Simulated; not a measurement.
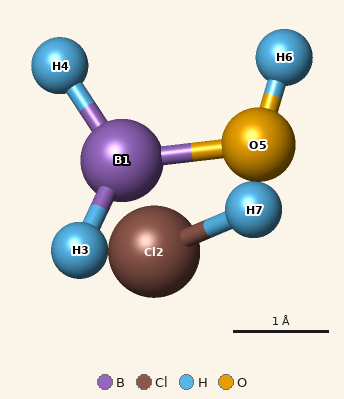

Figure 1. The input geometry (ball-and-stick view, seen at a tilt; atoms are numbered from 1 in the order of the input). Bond lengths as drawn: B–H 1.21 to 1.22 Å, B–O 1.45 Å, Cl–H 1.45 Å and H–O 0.98 Å.

**Run report: BH$_{4}$ClO, molecular dynamics (part 1 of 4)**

The run: molecular dynamics of BH$_{4}$ClO. Method and program: RKS LDA/def2-SVP.

It belongs to a series of runs on one base structure; here: dynamics from the highest image of the converged band. Figures and captions count atoms from 1; the log counts them from 0 in places.

### Input
```yaml
crystal:
  periodic: [false, false, false]
  atoms:
    - { symbol: B, position_ang: [0.038618, -0.33049, -0.0832] }
    - { symbol: Cl, position_ang: [-0.042292, 0.157111, 2.095322] }
    - { symbol: H, position_ang: [1.092972, 0.194417, -0.3744] }
    - { symbol: H, position_ang: [-1.031733, 0.04753, -0.526483] }
    - { symbol: O, position_ang: [0.149432, -1.733229, 0.268839] }
    - { symbol: H, position_ang: [-0.705166, -2.196083, 0.162292] }
    - { symbol: H, position_ang: [0.14767, -1.168856, 1.548329] }
basis:
  gaussian: { orbitals: def2-SVP }
hamiltonian:
  xc: lda
md:
  timestep: 0.5
  n_steps: 200
  ensemble: nve
  temperature: 300.0
  initial_velocities: maxwell_boltzmann
  seed: 6682
```

Run as:
```bash
dft run input.yaml --threads 1 --pin off --max-ram 2048MiB --backend cpu --events-out ev --progress --plain --runs-dir out
```

### What the program printed
```
Engine: dft, x86_64-unknown-linux-gnu
Functional definition: SPW92
  exchange = slater_x
  correlation = pw_c
724 factors; their error is unknown
mean field evaluation 1: about -15236.8535 eV, gradient 4.8e1 eV
mean field evaluation 2: about -15219.7252 eV, gradient 1.0e2 eV
mean field evaluation 4: about -15241.6199 eV, gradient 4.5e0 eV
mean field evaluation 8: about -15241.6509 eV, gradient 8.9e-2 eV
mean field -15241.65092673 eV, -560.1203403953 hartree, gradient 2.7e-5 eV, S^2 0.000000; 0 other end points of the search recorded, 0 dependent functions left out
the calculation of the forces begins
reference -15241.65095264 eV, -560.1203413473 hartree; 17, 17 occupied and 49, 49 virtual orbitals, 724 factors
md step     0: t =     0.00 fs  T =   300.0 K  F+E_penalty+E_count = -15241.65092673 eV  E_kin = 0.193890 eV  conserved = -15241.45703673 eV  (25 SCF iters)
these checks for a lower state are left out or cut short: starts, cluster_reference, orbital_swaps, neighbouring_geometries, increment
724 factors; their error is unknown
mean field evaluation 16: about -15241.6614 eV, gradient 1.5e0 eV
mean field -15241.64395534 eV, -560.1200842015 hartree, gradient 1.3e-5 eV, S^2 0.000000; 0 other end points of the search recorded, 0 dependent functions left out
the calculation of the forces begins
reference -15241.64398120 eV, -560.1200851519 hartree; 17, 17 occupied and 49, 49 virtual orbitals, 724 factors
md step     1: t =     0.50 fs  T =   289.4 K  F+E_penalty+E_count = -15241.64395534 eV  E_kin = 0.187071 eV  conserved = -15241.45688470 eV  (28 SCF iters)
[... from here on the SCF iterations and repeated set-up lines of each step are left out, up to the last step ...]
md step     2: t =     1.00 fs  T =   262.0 K  F+E_penalty+E_count = -15241.62574778 eV  E_kin = 0.169338 eV  conserved = -15241.45640963 eV  (28 SCF iters)
md step     3: t =     1.50 fs  T =   228.8 K  F+E_penalty+E_count = -15241.60367514 eV  E_kin = 0.147845 eV  conserved = -15241.45582971 eV  (27 SCF iters)
md step     4: t =     2.00 fs  T =   202.8 K  F+E_penalty+E_count = -15241.58654389 eV  E_kin = 0.131051 eV  conserved = -15241.45549297 eV  (28 SCF iters)
md step     5: t =     2.50 fs  T =   191.6 K  F+E_penalty+E_count = -15241.57942361 eV  E_kin = 0.123821 eV  conserved = -15241.45560289 eV  (28 SCF iters)
md step     6: t =     3.00 fs  T =   192.9 K  F+E_penalty+E_count = -15241.58067209 eV  E_kin = 0.124640 eV  conserved = -15241.45603177 eV  (28 SCF iters)
md step     7: t =     3.50 fs  T =   197.0 K  F+E_penalty+E_count = -15241.58376440 eV  E_kin = 0.127315 eV  conserved = -15241.45644979 eV  (27 SCF iters)
md step     8: t =     4.00 fs  T =   194.2 K  F+E_penalty+E_count = -15241.58214220 eV  E_kin = 0.125535 eV  conserved = -15241.45660698 eV  (28 SCF iters)
md step     9: t =     4.50 fs  T =   180.4 K  F+E_penalty+E_count = -15241.57306439 eV  E_kin = 0.116596 eV  conserved = -15241.45646854 eV  (28 SCF iters)
md step    10: t =     5.00 fs  T =   158.1 K  F+E_penalty+E_count = -15241.55834140 eV  E_kin = 0.102189 eV  conserved = -15241.45615230 eV  (28 SCF iters)
md step    11: t =     5.50 fs  T =   134.4 K  F+E_penalty+E_count = -15241.54268005 eV  E_kin = 0.086870 eV  conserved = -15241.45580978 eV  (28 SCF iters)
md step    12: t =     6.00 fs  T =   117.3 K  F+E_penalty+E_count = -15241.53135991 eV  E_kin = 0.075804 eV  conserved = -15241.45555615 eV  (29 SCF iters)
md step    13: t =     6.50 fs  T =   112.8 K  F+E_penalty+E_count = -15241.52837541 eV  E_kin = 0.072921 eV  conserved = -15241.45545398 eV  (28 SCF iters)
md step    14: t =     7.00 fs  T =   123.5 K  F+E_penalty+E_count = -15241.53536633 eV  E_kin = 0.079842 eV  conserved = -15241.45552403 eV  (27 SCF iters)
md step    15: t =     7.50 fs  T =   147.8 K  F+E_penalty+E_count = -15241.55124786 eV  E_kin = 0.095494 eV  conserved = -15241.45575358 eV  (28 SCF iters)
md step    16: t =     8.00 fs  T =   180.0 K  F+E_penalty+E_count = -15241.57244050 eV  E_kin = 0.116349 eV  conserved = -15241.45609162 eV  (28 SCF iters)
md step    17: t =     8.50 fs  T =   212.5 K  F+E_penalty+E_count = -15241.59374903 eV  E_kin = 0.137310 eV  conserved = -15241.45643875 eV  (27 SCF iters)
md step    18: t =     9.00 fs  T =   237.3 K  F+E_penalty+E_count = -15241.61000275 eV  E_kin = 0.153352 eV  conserved = -15241.45665061 eV  (25 SCF iters)
md step    19: t =     9.50 fs  T =   250.2 K  F+E_penalty+E_count = -15241.61832023 eV  E_kin = 0.161734 eV  conserved = -15241.45658663 eV  (28 SCF iters)
md step    20: t =    10.00 fs  T =   253.7 K  F+E_penalty+E_count = -15241.62016152 eV  E_kin = 0.163942 eV  conserved = -15241.45621904 eV  (28 SCF iters)
md step    21: t =    10.50 fs  T =   256.6 K  F+E_penalty+E_count = -15241.62154149 eV  E_kin = 0.165811 eV  conserved = -15241.45573022 eV  (28 SCF iters)
md step    22: t =    11.00 fs  T =   270.3 K  F+E_penalty+E_count = -15241.63011492 eV  E_kin = 0.174663 eV  conserved = -15241.45545223 eV  (28 SCF iters)
md step    23: t =    11.50 fs  T =   301.1 K  F+E_penalty+E_count = -15241.65021055 eV  E_kin = 0.194601 eV  conserved = -15241.45560959 eV  (28 SCF iters)
md step    24: t =    12.00 fs  T =   345.7 K  F+E_penalty+E_count = -15241.67956011 eV  E_kin = 0.223455 eV  conserved = -15241.45610482 eV  (28 SCF iters)
md step    25: t =    12.50 fs  T =   393.2 K  F+E_penalty+E_count = -15241.71072395 eV  E_kin = 0.254118 eV  conserved = -15241.45660607 eV  (28 SCF iters)
md step    26: t =    13.00 fs  T =   431.9 K  F+E_penalty+E_count = -15241.73597716 eV  E_kin = 0.279145 eV  conserved = -15241.45683233 eV  (27 SCF iters)
md step    27: t =    13.50 fs  T =   456.3 K  F+E_penalty+E_count = -15241.75160535 eV  E_kin = 0.294882 eV  conserved = -15241.45672361 eV  (28 SCF iters)
md step    28: t =    14.00 fs  T =   468.2 K  F+E_penalty+E_count = -15241.75901311 eV  E_kin = 0.302614 eV  conserved = -15241.45639948 eV  (27 SCF iters)
md step    29: t =    14.50 fs  T =   475.0 K  F+E_penalty+E_count = -15241.76305624 eV  E_kin = 0.307023 eV  conserved = -15241.45603368 eV  (28 SCF iters)
md step    30: t =    15.00 fs  T =   485.3 K  F+E_penalty+E_count = -15241.76938811 eV  E_kin = 0.313621 eV  conserved = -15241.45576752 eV  (28 SCF iters)
md step    31: t =    15.50 fs  T =   505.2 K  F+E_penalty+E_count = -15241.78220779 eV  E_kin = 0.326528 eV  conserved = -15241.45567932 eV  (28 SCF iters)
md step    32: t =    16.00 fs  T =   537.2 K  F+E_penalty+E_count = -15241.80295189 eV  E_kin = 0.347162 eV  conserved = -15241.45578943 eV  (28 SCF iters)
md step    33: t =    16.50 fs  T =   578.5 K  F+E_penalty+E_count = -15241.82992800 eV  E_kin = 0.373857 eV  conserved = -15241.45607095 eV  (28 SCF iters)
md step    34: t =    17.00 fs  T =   622.5 K  F+E_penalty+E_count = -15241.85874717 eV  E_kin = 0.402292 eV  conserved = -15241.45645483 eV  (28 SCF iters)
md step    35: t =    17.50 fs  T =   660.1 K  F+E_penalty+E_count = -15241.88347702 eV  E_kin = 0.426650 eV  conserved = -15241.45682726 eV  (28 SCF iters)
md step    36: t =    18.00 fs  T =   683.1 K  F+E_penalty+E_count = -15241.89850780 eV  E_kin = 0.441472 eV  conserved = -15241.45703626 eV  (26 SCF iters)
md step    37: t =    18.50 fs  T =   687.0 K  F+E_penalty+E_count = -15241.90094480 eV  E_kin = 0.444007 eV  conserved = -15241.45693783 eV  (28 SCF iters)
md step    38: t =    19.00 fs  T =   675.0 K  F+E_penalty+E_count = -15241.89273126 eV  E_kin = 0.436232 eV  conserved = -15241.45649917 eV  (27 SCF iters)
md step    39: t =    19.50 fs  T =   657.7 K  F+E_penalty+E_count = -15241.88094605 eV  E_kin = 0.425048 eV  conserved = -15241.45589810 eV  (27 SCF iters)
md step    40: t =    20.00 fs  T =   649.0 K  F+E_penalty+E_count = -15241.87493741 eV  E_kin = 0.419459 eV  conserved = -15241.45547858 eV  (27 SCF iters)
md step    41: t =    20.50 fs  T =   658.6 K  F+E_penalty+E_count = -15241.88114424 eV  E_kin = 0.425638 eV  conserved = -15241.45550578 eV  (27 SCF iters)
md step    42: t =    21.00 fs  T =   685.8 K  F+E_penalty+E_count = -15241.89919537 eV  E_kin = 0.443259 eV  conserved = -15241.45593615 eV  (27 SCF iters)
md step    43: t =    21.50 fs  T =   721.1 K  F+E_penalty+E_count = -15241.92252926 eV  E_kin = 0.466059 eV  conserved = -15241.45647034 eV  (27 SCF iters)
md step    44: t =    22.00 fs  T =   751.9 K  F+E_penalty+E_count = -15241.94280138 eV  E_kin = 0.485982 eV  conserved = -15241.45681938 eV  (27 SCF iters)
md step    45: t =    22.50 fs  T =   769.7 K  F+E_penalty+E_count = -15241.95431770 eV  E_kin = 0.497438 eV  conserved = -15241.45687974 eV  (28 SCF iters)
md step    46: t =    23.00 fs  T =   772.3 K  F+E_penalty+E_count = -15241.95582990 eV  E_kin = 0.499124 eV  conserved = -15241.45670636 eV  (27 SCF iters)
md step    47: t =    23.50 fs  T =   763.6 K  F+E_penalty+E_count = -15241.94988815 eV  E_kin = 0.493486 eV  conserved = -15241.45640198 eV  (27 SCF iters)
md step    48: t =    24.00 fs  T =   750.8 K  F+E_penalty+E_count = -15241.94128401 eV  E_kin = 0.485230 eV  conserved = -15241.45605442 eV  (27 SCF iters)
md step    49: t =    24.50 fs  T =   742.4 K  F+E_penalty+E_count = -15241.93556246 eV  E_kin = 0.479817 eV  conserved = -15241.45574556 eV  (27 SCF iters)
md step    50: t =    25.00 fs  T =   745.8 K  F+E_penalty+E_count = -15241.93758797 eV  E_kin = 0.482007 eV  conserved = -15241.45558063 eV  (27 SCF iters)
md step    51: t =    25.50 fs  T =   764.6 K  F+E_penalty+E_count = -15241.94985334 eV  E_kin = 0.494182 eV  conserved = -15241.45567159 eV  (27 SCF iters)
md step    52: t =    26.00 fs  T =   796.5 K  F+E_penalty+E_count = -15241.97083313 eV  E_kin = 0.514773 eV  conserved = -15241.45606017 eV  (27 SCF iters)
md step    53: t =    26.50 fs  T =   832.2 K  F+E_penalty+E_count = -15241.99450399 eV  E_kin = 0.537865 eV  conserved = -15241.45663909 eV  (27 SCF iters)
md step    54: t =    27.00 fs  T =   858.7 K  F+E_penalty+E_count = -15242.01212898 eV  E_kin = 0.554975 eV  conserved = -15241.45715370 eV  (27 SCF iters)
md step    55: t =    27.50 fs  T =   864.7 K  F+E_penalty+E_count = -15242.01618023 eV  E_kin = 0.558861 eV  conserved = -15241.45731875 eV  (27 SCF iters)
md step    56: t =    28.00 fs  T =   847.3 K  F+E_penalty+E_count = -15242.00459631 eV  E_kin = 0.547595 eV  conserved = -15241.45700096 eV  (25 SCF iters)
md step    57: t =    28.50 fs  T =   814.3 K  F+E_penalty+E_count = -15241.98261813 eV  E_kin = 0.526255 eV  conserved = -15241.45636284 eV  (27 SCF iters)
md step    58: t =    29.00 fs  T =   780.4 K  F+E_penalty+E_count = -15241.96017682 eV  E_kin = 0.504363 eV  conserved = -15241.45581385 eV  (28 SCF iters)
md step    59: t =    29.50 fs  T =   758.2 K  F+E_penalty+E_count = -15241.94574340 eV  E_kin = 0.490028 eV  conserved = -15241.45571512 eV  (27 SCF iters)
md step    60: t =    30.00 fs  T =   750.3 K  F+E_penalty+E_count = -15241.94098989 eV  E_kin = 0.484909 eV  conserved = -15241.45608069 eV  (27 SCF iters)
md step    61: t =    30.50 fs  T =   748.7 K  F+E_penalty+E_count = -15241.94049869 eV  E_kin = 0.483891 eV  conserved = -15241.45660733 eV  (27 SCF iters)
md step    62: t =    31.00 fs  T =   741.4 K  F+E_penalty+E_count = -15241.93615789 eV  E_kin = 0.479184 eV  conserved = -15241.45697355 eV  (27 SCF iters)
md step    63: t =    31.50 fs  T =   719.5 K  F+E_penalty+E_count = -15241.92203752 eV  E_kin = 0.464982 eV  conserved = -15241.45705572 eV  (27 SCF iters)
md step    64: t =    32.00 fs  T =   680.2 K  F+E_penalty+E_count = -15241.89651365 eV  E_kin = 0.439608 eV  conserved = -15241.45690573 eV  (27 SCF iters)
md step    65: t =    32.50 fs  T =   626.8 K  F+E_penalty+E_count = -15241.86171956 eV  E_kin = 0.405093 eV  conserved = -15241.45662634 eV  (27 SCF iters)
md step    66: t =    33.00 fs  T =   565.9 K  F+E_penalty+E_count = -15241.82204242 eV  E_kin = 0.365747 eV  conserved = -15241.45629520 eV  (27 SCF iters)
md step    67: t =    33.50 fs  T =   505.7 K  F+E_penalty+E_count = -15241.78281445 eV  E_kin = 0.326839 eV  conserved = -15241.45597526 eV  (27 SCF iters)
md step    68: t =    34.00 fs  T =   454.0 K  F+E_penalty+E_count = -15241.74915489 eV  E_kin = 0.293397 eV  conserved = -15241.45575830 eV  (28 SCF iters)
md step    69: t =    34.50 fs  T =   415.7 K  F+E_penalty+E_count = -15241.72444250 eV  E_kin = 0.268678 eV  conserved = -15241.45576427 eV  (28 SCF iters)
md step    70: t =    35.00 fs  T =   390.6 K  F+E_penalty+E_count = -15241.70851429 eV  E_kin = 0.252453 eV  conserved = -15241.45606154 eV  (28 SCF iters)
md step    71: t =    35.50 fs  T =   371.7 K  F+E_penalty+E_count = -15241.69679318 eV  E_kin = 0.240236 eV  conserved = -15241.45655717 eV  (28 SCF iters)
md step    72: t =    36.00 fs  T =   348.0 K  F+E_penalty+E_count = -15241.68187712 eV  E_kin = 0.224902 eV  conserved = -15241.45697561 eV  (28 SCF iters)
md step    73: t =    36.50 fs  T =   310.7 K  F+E_penalty+E_count = -15241.65778323 eV  E_kin = 0.200789 eV  conserved = -15241.45699462 eV  (28 SCF iters)
md step    74: t =    37.00 fs  T =   260.3 K  F+E_penalty+E_count = -15241.62470816 eV  E_kin = 0.168217 eV  conserved = -15241.45649109 eV  (27 SCF iters)
md step    75: t =    37.50 fs  T =   208.8 K  F+E_penalty+E_count = -15241.59064456 eV  E_kin = 0.134926 eV  conserved = -15241.45571894 eV  (25 SCF iters)
md step    76: t =    38.00 fs  T =   173.6 K  F+E_penalty+E_count = -15241.56740879 eV  E_kin = 0.112220 eV  conserved = -15241.45518903 eV  (27 SCF iters)
md step    77: t =    38.50 fs  T =   166.8 K  F+E_penalty+E_count = -15241.56305183 eV  E_kin = 0.107801 eV  conserved = -15241.45525038 eV  (27 SCF iters)
md step    78: t =    39.00 fs  T =   187.1 K  F+E_penalty+E_count = -15241.57672329 eV  E_kin = 0.120940 eV  conserved = -15241.45578294 eV  (27 SCF iters)
md step    79: t =    39.50 fs  T =   222.7 K  F+E_penalty+E_count = -15241.60031185 eV  E_kin = 0.143947 eV  conserved = -15241.45636472 eV  (27 SCF iters)
md step    80: t =    40.00 fs  T =   259.8 K  F+E_penalty+E_count = -15241.62460848 eV  E_kin = 0.167939 eV  conserved = -15241.45666949 eV  (27 SCF iters)
md step    81: t =    40.50 fs  T =   290.4 K  F+E_penalty+E_count = -15241.64435814 eV  E_kin = 0.187713 eV  conserved = -15241.45664531 eV  (27 SCF iters)
md step    82: t =    41.00 fs  T =   314.0 K  F+E_penalty+E_count = -15241.65937856 eV  E_kin = 0.202963 eV  conserved = -15241.45641597 eV  (26 SCF iters)
md step    83: t =    41.50 fs  T =   335.4 K  F+E_penalty+E_count = -15241.67290467 eV  E_kin = 0.216780 eV  conserved = -15241.45612479 eV  (28 SCF iters)
md step    84: t =    42.00 fs  T =   361.3 K  F+E_penalty+E_count = -15241.68940408 eV  E_kin = 0.233540 eV  conserved = -15241.45586404 eV  (28 SCF iters)
md step    85: t =    42.50 fs  T =   398.1 K  F+E_penalty+E_count = -15241.71300950 eV  E_kin = 0.257319 eV  conserved = -15241.45569068 eV  (28 SCF iters)
md step    86: t =    43.00 fs  T =   450.0 K  F+E_penalty+E_count = -15241.74647436 eV  E_kin = 0.290812 eV  conserved = -15241.45566237 eV  (28 SCF iters)
md step    87: t =    43.50 fs  T =   517.3 K  F+E_penalty+E_count = -15241.79018768 eV  E_kin = 0.334345 eV  conserved = -15241.45584285 eV  (27 SCF iters)
md step    88: t =    44.00 fs  T =   595.7 K  F+E_penalty+E_count = -15241.84123266 eV  E_kin = 0.384981 eV  conserved = -15241.45625177 eV  (27 SCF iters)
md step    89: t =    44.50 fs  T =   675.3 K  F+E_penalty+E_count = -15241.89324257 eV  E_kin = 0.436452 eV  conserved = -15241.45679090 eV  (27 SCF iters)
md step    90: t =    45.00 fs  T =   744.0 K  F+E_penalty+E_count = -15241.93807134 eV  E_kin = 0.480846 eV  conserved = -15241.45722541 eV  (27 SCF iters)
md step    91: t =    45.50 fs  T =   792.4 K  F+E_penalty+E_count = -15241.96943553 eV  E_kin = 0.512152 eV  conserved = -15241.45728326 eV  (27 SCF iters)
md step    92: t =    46.00 fs  T =   820.1 K  F+E_penalty+E_count = -15241.98691222 eV  E_kin = 0.530049 eV  conserved = -15241.45686342 eV  (27 SCF iters)
md step    93: t =    46.50 fs  T =   837.1 K  F+E_penalty+E_count = -15241.99719701 eV  E_kin = 0.540991 eV  conserved = -15241.45620558 eV  (27 SCF iters)
md step    94: t =    47.00 fs  T =   858.0 K  F+E_penalty+E_count = -15242.01032092 eV  E_kin = 0.554532 eV  conserved = -15241.45578872 eV  (25 SCF iters)
md step    95: t =    47.50 fs  T =   892.2 K  F+E_penalty+E_count = -15242.03254439 eV  E_kin = 0.576611 eV  conserved = -15241.45593321 eV  (27 SCF iters)
md step    96: t =    48.00 fs  T =   936.4 K  F+E_penalty+E_count = -15242.06167330 eV  E_kin = 0.605169 eV  conserved = -15241.45650396 eV  (27 SCF iters)
md step    97: t =    48.50 fs  T =   977.7 K  F+E_penalty+E_count = -15242.08895216 eV  E_kin = 0.631877 eV  conserved = -15241.45707539 eV  (27 SCF iters)
md step    98: t =    49.00 fs  T =  1002.6 K  F+E_penalty+E_count = -15242.10528953 eV  E_kin = 0.647963 eV  conserved = -15241.45732621 eV  (27 SCF iters)
md step    99: t =    49.50 fs  T =  1004.2 K  F+E_penalty+E_count = -15242.10623082 eV  E_kin = 0.649015 eV  conserved = -15241.45721632 eV  (27 SCF iters)
md step   100: t =    50.00 fs  T =   984.0 K  F+E_penalty+E_count = -15242.09287843 eV  E_kin = 0.635990 eV  conserved = -15241.45688837 eV  (26 SCF iters)
md step   101: t =    50.50 fs  T =   949.1 K  F+E_penalty+E_count = -15242.06992978 eV  E_kin = 0.613421 eV  conserved = -15241.45650847 eV  (27 SCF iters)
md step   102: t =    51.00 fs  T =   908.2 K  F+E_penalty+E_count = -15242.04314095 eV  E_kin = 0.586954 eV  conserved = -15241.45618699 eV  (28 SCF iters)
md step   103: t =    51.50 fs  T =   868.8 K  F+E_penalty+E_count = -15242.01749960 eV  E_kin = 0.561519 eV  conserved = -15241.45598087 eV  (27 SCF iters)
md step   104: t =    52.00 fs  T =   835.9 K  F+E_penalty+E_count = -15241.99619661 eV  E_kin = 0.540271 eV  conserved = -15241.45592516 eV  (27 SCF iters)
md step   105: t =    52.50 fs  T =   810.7 K  F+E_penalty+E_count = -15241.98000910 eV  E_kin = 0.523961 eV  conserved = -15241.45604776 eV  (27 SCF iters)
md step   106: t =    53.00 fs  T =   790.0 K  F+E_penalty+E_count = -15241.96690958 eV  E_kin = 0.510563 eV  conserved = -15241.45634654 eV  (27 SCF iters)
md step   107: t =    53.50 fs  T =   766.7 K  F+E_penalty+E_count = -15241.95224422 eV  E_kin = 0.495506 eV  conserved = -15241.45673840 eV  (27 SCF iters)
md step   108: t =    54.00 fs  T =   732.1 K  F+E_penalty+E_count = -15241.93018672 eV  E_kin = 0.473159 eV  conserved = -15241.45702811 eV  (27 SCF iters)
```

Cost: the LDA/def2-SVP dynamics run behind this (7 atoms in its input) took 2.4 min (wall time) on one thread of Intel Xeon Platinum 8488C (Sapphire Rapids), with a peak memory of 0.12 GiB. The host was shared, and the program was a development build.
